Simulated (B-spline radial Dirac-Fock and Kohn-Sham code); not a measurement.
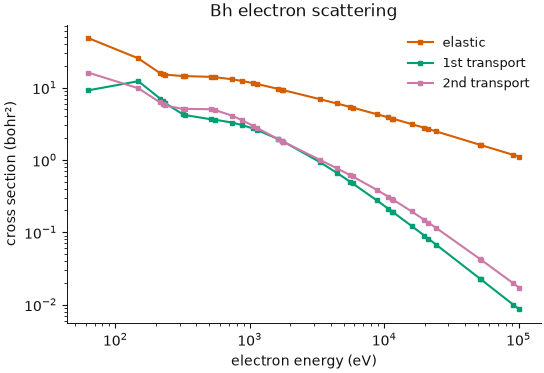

Integrated elastic and transport cross sections for electrons against energy. It refers to the bohrium atom. Computed with a B-spline radial code: Dirac partial waves in the static Dirac–Fock field with Furness–McCarthy exchange, no polarisation or absorption.

### What are the elastic and first transport cross sections at 51.4 keV?

1.62 and 0.0229 bohr².

### Why does the transport cross section fall faster?

It weights each event by 1 − cos θ, and fast electrons are deflected by small angles: at 101 keV it is 130 times smaller than the elastic one.
